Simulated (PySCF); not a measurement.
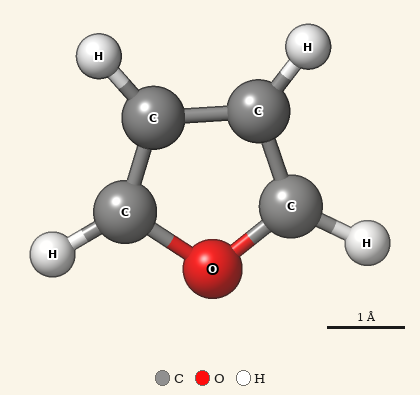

**Figure 1.** The starting structure (ball-and-stick view, seen at a tilt).

## C$_{4}$H$_{4}$O (charge +1): geometry relaxation (part 1 of 3)

- system: C$_{4}$H$_{4}$O, charge +1, multiplicity 2
- method: HF/3-21G, UHF (PySCF 2.14.0)

The atoms were displaced at random from an optimised geometry. The geometry is that of the parent species in another charge or spin state.

**What the program printed**
```
#|     Arguments passed to driver run_optimizer():      |#
customengine              <pyscf.geomopt.geometric_solver.PySCFEngine object>
maxiter                   80
----------------------------------------------------------
Custom engine selected.
Bonds will be generated from interatomic distances less than 1.20 times sum of covalent radii
27 internal coordinates being used (instead of 27 Cartesians)
Internal coordinate system (atoms numbered from 1):
Distance 1-2
Distance 1-5
Distance 1-6
Distance 2-3
Distance 2-7
Distance 3-4
Distance 3-8
Distance 4-5
Distance 5-9
Angle 2-1-6
Angle 5-1-6
Angle 1-2-7
Angle 3-2-7
Angle 2-3-8
Angle 4-3-8
Angle 3-4-5
Angle 1-5-9
Angle 4-5-9
Out-of-Plane 1-2-5-6
Out-of-Plane 2-1-3-7
Out-of-Plane 3-2-4-8
Out-of-Plane 5-1-4-9
Dihedral 5-1-2-3
Dihedral 5-1-2-7
Dihedral 6-1-2-3
Dihedral 6-1-2-7
Dihedral 2-1-5-4
Dihedral 2-1-5-9
Dihedral 6-1-5-4
Dihedral 6-1-5-9
Dihedral 1-2-3-4
Dihedral 1-2-3-8
Dihedral 7-2-3-4
Dihedral 7-2-3-8
Dihedral 2-3-4-5
Dihedral 8-3-4-5
Dihedral 3-4-5-1
Dihedral 3-4-5-9
Translation-X 1-9
Translation-Y 1-9
Translation-Z 1-9
Rotation-A 1-9
Rotation-B 1-9
Rotation-C 1-9
<class 'geometric.internal.Distance'> : 9
<class 'geometric.internal.Angle'> : 9
<class 'geometric.internal.OutOfPlane'> : 4
<class 'geometric.internal.Dihedral'> : 16
<class 'geometric.internal.TranslationX'> : 1
<class 'geometric.internal.TranslationY'> : 1
<class 'geometric.internal.TranslationZ'> : 1
<class 'geometric.internal.RotationA'> : 1
<class 'geometric.internal.RotationB'> : 1
<class 'geometric.internal.RotationC'> : 1
> ===== Optimization Info: ====
> Job type: Energy minimization
> Maximum number of optimization cycles: 80
> Initial / maximum trust radius (Angstrom): 0.100 / 0.300
> Convergence Criteria:
> Will converge when all 5 criteria are reached:
>  |Delta-E| < 1.00e-06
>  RMS-Grad  < 3.00e-04
>  Max-Grad  < 4.50e-04
>  RMS-Disp  < 1.20e-03
>  Max-Disp  < 1.80e-03
> === End Optimization Info ===

Geometry optimization cycle 1
Cartesian coordinates (Angstrom)
 Atom        New coordinates             dX        dY        dZ
   C   0.286459   0.936621  -0.086259   -0.000000  0.000000  0.000000
   C   0.806552  -0.224585  -0.589023   -0.000000  0.000000  0.000000
   C  -0.013277  -1.212126  -0.145703    0.000000  0.000000  0.000000
   O  -0.981750  -0.717936   0.584875    0.000000  0.000000  0.000000
   C  -0.777626   0.655283   0.626684    0.000000  0.000000  0.000000
   H   0.668236   1.960521  -0.228054    0.000000  0.000000  0.000000
   H   1.697065  -0.377557  -1.184237    0.000000  0.000000  0.000000
   H  -0.042944  -2.326573  -0.251032    0.000000  0.000000  0.000000
   H  -1.531872   1.212404   1.197826    0.000000  0.000000  0.000000

WARN: Mole.unit (angstrom) is changed to Bohr

WARN: HOMO -0.185759182128316 >= LUMO -0.185759182128316

converged SCF energy = -227.048498391008  <S^2> = 0.8103724  2S+1 = 2.0594877
--------------- SecondOrderUHF_Scanner gradients ---------------
         x                y                z
0 C    -0.0778225456    -0.0769744332     0.0439942956
1 C    -0.0548070168    -0.0217457177     0.0313671954
2 C     0.0256791461     0.1078803494    -0.0054964151
3 O     0.0210539398    -0.0017441504    -0.0159717939
4 C     0.0970362096    -0.0001567317    -0.0622576289
5 H     0.0056058661     0.0250131499    -0.0013558730
6 H     0.0107524094    -0.0050387237    -0.0051337588
7 H    -0.0076118069    -0.0358660016     0.0018551499
8 H    -0.0198862018     0.0086322590     0.0129988287
----------------------------------------------
cycle 1: E = -227.048498391  dE = -227.048  norm(grad) = 0.217972
Step    0 : Gradient = 7.266e-02/1.180e-01 (rms/max) Energy = -227.0484983910
Hessian Eigenvalues: 2.30001e-02 2.30006e-02 2.45178e-02 ... 5.19075e-01 6.11469e-01 6.40247e-01

Geometry optimization cycle 2
Cartesian coordinates (Angstrom)
 Atom        New coordinates             dX        dY        dZ
   C   0.327728   1.013503  -0.095012    0.041269  0.076882 -0.008753
   C   0.786886  -0.213844  -0.564844   -0.019666  0.010741  0.024179
   C  -0.032553  -1.295026  -0.129594   -0.019276 -0.082900  0.016109
   O  -1.001987  -0.742704   0.608677   -0.020237 -0.024768  0.023802
   C  -0.804391   0.654350   0.625230   -0.026765 -0.000933 -0.001454
   H   0.726557   1.985521  -0.248629    0.058321  0.025000 -0.020575
   H   1.647850  -0.350676  -1.174261   -0.049215  0.026881  0.009976
   H  -0.014635  -2.344850  -0.274698    0.028309 -0.018277 -0.023666
   H  -1.524612   1.199778   1.178207    0.007260 -0.012626 -0.019619
converged SCF energy = -227.059924173237  <S^2> = 0.82814735  2S+1 = 2.0766775
--------------- SecondOrderUHF_Scanner gradients ---------------
         x                y                z
0 C     0.0116257726     0.0452401578    -0.0005486901
1 C    -0.0349108455    -0.0037400347     0.0224179255
2 C     0.0064884903    -0.0345895357    -0.0086639071
3 O     0.0017521883    -0.0102057637    -0.0002798875
4 C     0.0164570034     0.0006750067    -0.0141737168
5 H    -0.0007547863    -0.0012685699     0.0005500590
6 H    -0.0028581641     0.0011928964     0.0021055414
7 H    -0.0011654055     0.0046097516     0.0010067805
8 H     0.0033657468    -0.0019139086    -0.0024141049
----------------------------------------------
cycle 2: E = -227.059924173  dE = -0.0114258  norm(grad) = 0.0766256
Step    1 : Displace = 5.635e-02/8.770e-02 (rms/max) Trust = 1.000e-01 (=) Grad = 2.554e-02/4.671e-02 (rms/max) E (change) = -227.0599241732 (-1.143e-02) Quality = 0.581
Hessian Eigenvalues: 2.29855e-02 2.30180e-02 2.43828e-02 ... 5.59124e-01 6.19843e-01 6.92447e-01

Geometry optimization cycle 3
Cartesian coordinates (Angstrom)
 Atom        New coordinates             dX        dY        dZ
   C   0.303201   0.908305  -0.091948   -0.024527 -0.105198  0.003064
   C   0.900900  -0.232273  -0.642631    0.114014 -0.018430 -0.077787
   C  -0.029902  -1.231042  -0.122513    0.002651  0.063984  0.007081
   O  -1.036179  -0.723087   0.632635   -0.034192  0.019618  0.023958
   C  -0.888051   0.676434   0.683099   -0.083660  0.022084  0.057868
   H   0.693700   1.862510  -0.240601   -0.032857 -0.123011  0.008028
   H   1.757703  -0.350032  -1.250405    0.109854  0.000644 -0.076144
   H  -0.016563  -2.254169  -0.262702   -0.001928  0.090681  0.011996
   H  -1.573966   1.249406   1.220143   -0.049355  0.049628  0.041936
converged SCF energy = -227.047568505522  <S^2> = 0.82186717  2S+1 = 2.0706204
--------------- SecondOrderUHF_Scanner gradients ---------------
         x                y                z
0 C    -0.0129754539    -0.0158537691     0.0088542304
1 C     0.0871317118    -0.0084868863    -0.0611671635
2 C    -0.0107140174    -0.0165500706     0.0056207264
3 O    -0.0155296340    -0.0032499071     0.0122960546
4 C    -0.0537395030     0.0450902486     0.0388788291
5 H    -0.0053962592    -0.0230762461     0.0011008710
6 H    -0.0041985431     0.0017987999     0.0026894125
7 H     0.0035720414     0.0306213657     0.0008927046
8 H     0.0118496573    -0.0102935349    -0.0091656650
----------------------------------------------
cycle 3: E = -227.047568506  dE = 0.0123557  norm(grad) = 0.145024
Step    2 : Displace = 1.040e-01/1.393e-01 (rms/max) Trust = 1.000e-01 (=) Grad = 4.834e-02/1.068e-01 (rms/max) E (change) = -227.0475685055 (+1.236e-02) Quality = -0.715
Hessian Eigenvalues: 2.29923e-02 2.30130e-02 2.44497e-02 ... 5.58756e-01 6.18734e-01 9.49261e-01

Geometry optimization cycle 4
Cartesian coordinates (Angstrom)
 Atom        New coordinates             dX        dY        dZ
   C   0.316225   0.953938  -0.095939    0.013024  0.045633 -0.003991
   C   0.847601  -0.220877  -0.604406   -0.053299  0.011396  0.038225
   C  -0.034157  -1.253860  -0.122595   -0.004255 -0.022818 -0.000082
   O  -1.022416  -0.731831   0.620719    0.013763 -0.008744 -0.011916
   C  -0.848250   0.658578   0.654992    0.039801 -0.017856 -0.028106
   H   0.711701   1.923609  -0.246930    0.018001  0.061099 -0.006330
   H   1.707410  -0.350028  -1.215026   -0.050293  0.000004  0.035379
   H  -0.015428  -2.299263  -0.268753    0.001134 -0.045094 -0.006051
   H  -1.551843   1.225786   1.203016    0.022123 -0.023620 -0.017127
converged SCF energy = -227.064488014181  <S^2> = 0.82259025  2S+1 = 2.0713187
--------------- SecondOrderUHF_Scanner gradients ---------------
         x                y                z
0 C    -0.0009465346     0.0046577532     0.0026347552
1 C     0.0300796551    -0.0033003344    -0.0212513272
2 C    -0.0070627311    -0.0093708778     0.0040269072
3 O    -0.0077414411    -0.0080809194     0.0060171048
4 C    -0.0174763820     0.0158565982     0.0110869568
5 H    -0.0006311438    -0.0071855312    -0.0002069278
6 H    -0.0016736103     0.0016629489     0.0009493176
7 H     0.0014164980     0.0090684173    -0.0003034899
8 H     0.0040356897    -0.0033080548    -0.0029532967
----------------------------------------------
cycle 4: E = -227.064488014  dE = -0.0169195  norm(grad) = 0.0507029
Step    3 : Displace = 4.902e-02/6.658e-02 (rms/max) Trust = 5.000e-02 (-) Grad = 1.690e-02/3.698e-02 (rms/max) E (change) = -227.0644880142 (-1.692e-02) Quality = 1.018
Hessian Eigenvalues: 2.29923e-02 2.30136e-02 2.44509e-02 ... 5.60192e-01 6.18080e-01 9.35903e-01

Geometry optimization cycle 5
Cartesian coordinates (Angstrom)
 Atom        New coordinates             dX        dY        dZ
   C   0.313568   0.962434  -0.100446   -0.002658  0.008495 -0.004507
   C   0.823169  -0.218005  -0.585460   -0.024432  0.002872  0.018946
   C  -0.029288  -1.262874  -0.132223    0.004869 -0.009014 -0.009627
   O  -1.006574  -0.720102   0.597690    0.015842  0.011729 -0.023029
   C  -0.828500   0.657516   0.650867    0.019751 -0.001062 -0.004125
   H   0.703699   1.942721  -0.250988   -0.008003  0.019112 -0.004058
   H   1.689598  -0.357061  -1.190723   -0.017812 -0.007033  0.024303
   H  -0.014706  -2.320239  -0.270717    0.000723 -0.020976 -0.001964
   H  -1.540124   1.221662   1.207077    0.011719 -0.004123  0.004061
converged SCF energy = -227.066009106194  <S^2> = 0.81646312  2S+1 = 2.065394
--------------- SecondOrderUHF_Scanner gradients ---------------
         x                y                z
0 C    -0.0038756159    -0.0040926333     0.0007650676
1 C    -0.0040824605     0.0011065297     0.0035152299
2 C    -0.0016715453    -0.0068648405     0.0004050873
3 O     0.0096046873     0.0008355671    -0.0075870380
4 C    -0.0001293698     0.0093285649     0.0030974111
5 H    -0.0002189270     0.0001566590     0.0000706122
6 H     0.0000129310    -0.0005202372     0.0000702425
7 H     0.0006859321    -0.0003685675    -0.0004992767
8 H    -0.0003256319     0.0004189577     0.0001626641
----------------------------------------------
cycle 5: E = -227.066009106  dE = -0.00152109  norm(grad) = 0.0190092
Step    4 : Displace = 2.262e-02/3.106e-02 (rms/max) Trust = 7.071e-02 (+) Grad = 6.336e-03/1.227e-02 (rms/max) E (change) = -227.0660091062 (-1.521e-03) Quality = 0.768
Hessian Eigenvalues: 2.29905e-02 2.31626e-02 2.44474e-02 ... 5.80601e-01 6.23938e-01 9.48325e-01

Geometry optimization cycle 6
Cartesian coordinates (Angstrom)
 Atom        New coordinates             dX        dY        dZ
   C   0.322462   0.968406  -0.102382    0.008894  0.005972 -0.001936
   C   0.824040  -0.213039  -0.588772    0.000872  0.004967 -0.003312
   C  -0.035558  -1.245589  -0.125596   -0.006271  0.017285  0.006627
   O  -1.021822  -0.730378   0.610838   -0.015248 -0.010276  0.013148
   C  -0.819885   0.636024   0.638608    0.008615 -0.021491 -0.012259
   H   0.706070   1.954256  -0.245035    0.002372  0.011535  0.005953
   H   1.688771  -0.360772  -1.195665   -0.000827 -0.003711 -0.004942
   H  -0.021325  -2.305198  -0.261228   -0.006619  0.015040  0.009489
   H  -1.531911   1.202342   1.194308    0.008213 -0.019320 -0.012768
converged SCF energy = -227.065667990106  <S^2> = 0.81104626  2S+1 = 2.060142
--------------- SecondOrderUHF_Scanner gradients ---------------
         x                y                z
0 C     0.0003771635     0.0031599686     0.0001847125
1 C    -0.0026567484     0.0017108291     0.0017553266
2 C    -0.0070433652     0.0166850592     0.0067388884
3 O    -0.0043615753    -0.0106975017     0.0016528883
4 C     0.0143365141    -0.0100652430    -0.0109320475
5 H     0.0009319616     0.0014362534    -0.0004720253
6 H     0.0007344017     0.0003626534    -0.0003099528
7 H    -0.0008868791    -0.0018059266     0.0004969969
8 H    -0.0014314728    -0.0007860925     0.0008852129
----------------------------------------------
cycle 6: E = -227.06566799  dE = 0.000341116  norm(grad) = 0.0311585
Step    5 : Displace = 1.798e-02/2.616e-02 (rms/max) Trust = 1.000e-01 (+) Grad = 1.039e-02/2.065e-02 (rms/max) E (change) = -227.0656679901 (+3.411e-04) Quality = -0.518
Hessian Eigenvalues: 2.29864e-02 2.30310e-02 2.44563e-02 ... 5.60151e-01 8.30697e-01 9.59851e-01

Geometry optimization cycle 7
Cartesian coordinates (Angstrom)
 Atom        New coordinates             dX        dY        dZ
   C   0.319053   0.963853  -0.100325   -0.003409 -0.004553  0.002058
   C   0.826150  -0.216362  -0.590643    0.002110 -0.003323 -0.001870
   C  -0.030920  -1.253766  -0.129594    0.004638 -0.008177 -0.003999
   O  -1.015903  -0.724280   0.607922    0.005919  0.006098 -0.002916
   C  -0.827945   0.646521   0.645144   -0.008060  0.010496  0.006535
   H   0.705174   1.947105  -0.244919   -0.000896 -0.007151  0.000115
   H   1.690963  -0.359176  -1.197425    0.002192  0.001596 -0.001760
   H  -0.017513  -2.312012  -0.264793    0.003812 -0.006814 -0.003565
   H  -1.538217   1.214169   1.199710   -0.006306  0.011826  0.005401
converged SCF energy = -227.066350588563  <S^2> = 0.8118122  2S+1 = 2.0608854
--------------- SecondOrderUHF_Scanner gradients ---------------
         x                y                z
0 C    -0.0012467770     0.0003142173     0.0010368252
1 C     0.0005848531     0.0003324991    -0.0006455243
2 C    -0.0036022365     0.0039078392     0.0028610910
3 O     0.0003892102    -0.0051080692    -0.0008437161
4 C     0.0039750639     0.0013120006    -0.0026085768
5 H     0.0002111005     0.0004348282    -0.0000941572
6 H     0.0002387363    -0.0000677666    -0.0000471303
7 H    -0.0000078196    -0.0007359706     0.0000043623
8 H    -0.0005421309    -0.0003895780     0.0003368262
----------------------------------------------
cycle 7: E = -227.066350589  dE = -0.000682598  norm(grad) = 0.00962916
Step    6 : Displace = 9.448e-03/1.475e-02 (rms/max) Trust = 8.992e-03 (-) Grad = 3.210e-03/6.036e-03 (rms/max) E (change) = -227.0663505886 (-6.826e-04) Quality = 1.016
Hessian Eigenvalues: 2.29870e-02 2.30399e-02 2.44573e-02 ... 5.64192e-01 7.96001e-01 9.29644e-01

Geometry optimization cycle 8
Cartesian coordinates (Angstrom)
 Atom        New coordinates             dX        dY        dZ
   C   0.318524   0.962399  -0.100164   -0.000530 -0.001454  0.000161
   C   0.826508  -0.217202  -0.589504    0.000358 -0.000840  0.001139
   C  -0.028688  -1.256094  -0.130804    0.002232 -0.002328 -0.001209
   O  -1.015023  -0.721383   0.607900    0.000880  0.002897 -0.000023
   C  -0.830137   0.646842   0.647058   -0.002193  0.000321  0.001914
   H   0.704570   1.944809  -0.245775   -0.000604 -0.002296 -0.000855
   H   1.690668  -0.357582  -1.197220   -0.000295  0.001594  0.000205
   H  -0.017080  -2.313062  -0.266564    0.000433 -0.001050 -0.001772
   H  -1.538499   1.217325   1.200150   -0.000282  0.003156  0.000440
converged SCF energy = -227.066415521062  <S^2> = 0.80988182  2S+1 = 2.0590112
```

Time and hardware: the PySCF run behind this (9 atoms in its input) took 18 s (wall time) on one thread of Intel Xeon 6975P-C (Granite Rapids). The host was shared, so the time is rough.
